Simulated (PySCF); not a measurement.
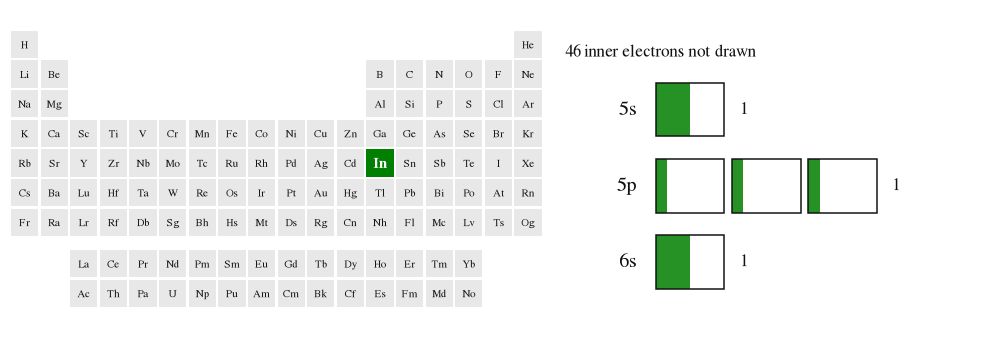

*Left, the place of indium in the periodic table; right, the outer shells of the nominal configuration: a box for each of the 2l + 1 orbitals, shaded by the share of the shell that is filled, with the electron count at the right.*

## Atomic calculation for In

In, configuration 1s2 2s2 2p6 3s2 3p6 3d10 4s2 4p6 4d10 5s1 5p1 6s1, multiplicity 4. Computed at this level: unrestricted MN15, def2-QZVPPD with ECP28, scalar-relativistic core potential (PySCF).

### Input file
```python
from pyscf import gto, scf, dft, mp, cc
import basis_set_exchange as bse
txt = bse.get_basis("def2-QZVPPD", elements=["In"], fmt="nwchem", header=False)
cut = txt.index("\nECP")
mol = gto.M(atom="In 0 0 0", charge=0, spin=3, symmetry="D2h",
            basis=gto.basis.parse(txt[:cut]),
            ecp={"In": gto.basis.parse_ecp(txt[cut:])})
mf = dft.UKS(mol, xc="MN15")
mf.irrep_nelec = {'Ag': (5, 3), 'B1g': (1, 1), 'B2g': (1, 1), 'B3g': (1, 1), 'B1u': (1, 1), 'B2u': (2, 1), 'B3u': (1, 1)}
mf.kernel()
```

The script is an equivalent of what the driver set up; the driver started from orbitals of its own, so the log can be shorter than this script's would be, and it computed the properties (radii, ⟨L²⟩, response) afterwards. It held the occupations shell by shell, which the script's counts by irreducible representation don't always enforce.

Hardware: 1 CPU thread, shared host.

Launched within a batch (the task file carries these settings):
```bash
OMP_NUM_THREADS=1 python <driver script> TASK.json OUT
```

### Log (extracts)
```
damping factor = 0
level_shift factor = 0
DIIS = <class 'pyscf.scf.diis.CDIIS'>
diis_start_cycle = 1
diis_space = 10
diis_damp = 0
SCF conv_tol = 1e-09
SCF conv_tol_grad = None
number electrons alpha = 12  beta = 9
XC functionals = MN15
    H. S. Yu, X. He, S. L. Li, and D. G. Truhlar.,  Chem. Sci. 7, 5032-5051 (2016)
    H. S. Yu, X. He, S. L. Li, and D. G. Truhlar.,  Chem. Sci. 7, 5032-5051 (2016)
cycle= 1 E= -189.382259792808  delta_E= -0.0096  |g|= 0.175  |ddm|= 2.77
cycle= 2 E= -189.388081688042  delta_E= -0.00582  |g|= 0.14  |ddm|= 1.72
cycle= 3 E= -189.392673885363  delta_E= -0.00459  |g|= 0.0041  |ddm|= 0.252
cycle= 4 E= -189.392705017623  delta_E= -3.11e-05  |g|= 0.000928  |ddm|= 0.163
cycle= 5 E= -189.392708880678  delta_E= -3.86e-06  |g|= 0.000393  |ddm|= 0.0169
cycle= 6 E= -189.392709799593  delta_E= -9.19e-07  |g|= 0.000289  |ddm|= 0.0286
cycle= 7 E= -189.392710084986  delta_E= -2.85e-07  |g|= 8.07e-05  |ddm|= 0.0172
cycle= 8 E= -189.392710113161  delta_E= -2.82e-08  |g|= 1.46e-05  |ddm|= 0.00174
cycle= 9 E= -189.392710113714  delta_E= -5.53e-10  |g|= 1.98e-06  |ddm|= 0.000664
converged SCF energy = -189.392710113714  <S^2> = 3.7511049  2S+1 = 4.0005524
```

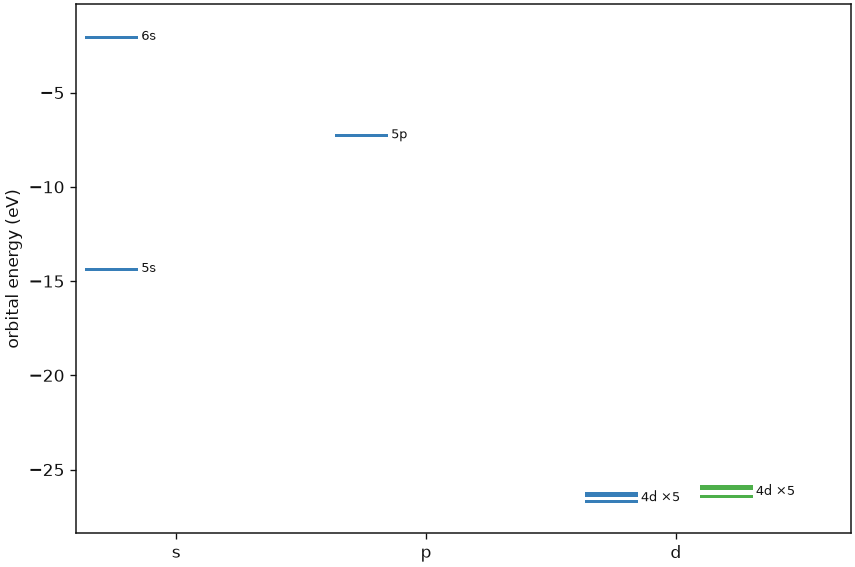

*Orbital energies of the mean field, from the top down to −26.7 eV, by angular momentum, α spin at the left of each column and β at the right; ×n counts the orbitals under one label. Empty levels that the record names by l alone aren't drawn.*

The highest filled orbital is 6s α at −2.03 eV, the lowest empty one s β at −8.68 eV.

### Summary

- outcome: converged
- total energy (valence electrons, under a core potential): −189.392710 hartree
- ⟨S²⟩: 3.751
- ⟨L²⟩: 2.01
- SCF iterations: 9
- CPU time: 2.3 s (integrals apart)

### Notes

The driver held the occupations shell by shell, and empty p levels lie below the filled 6s. This is not the ground configuration of the species.
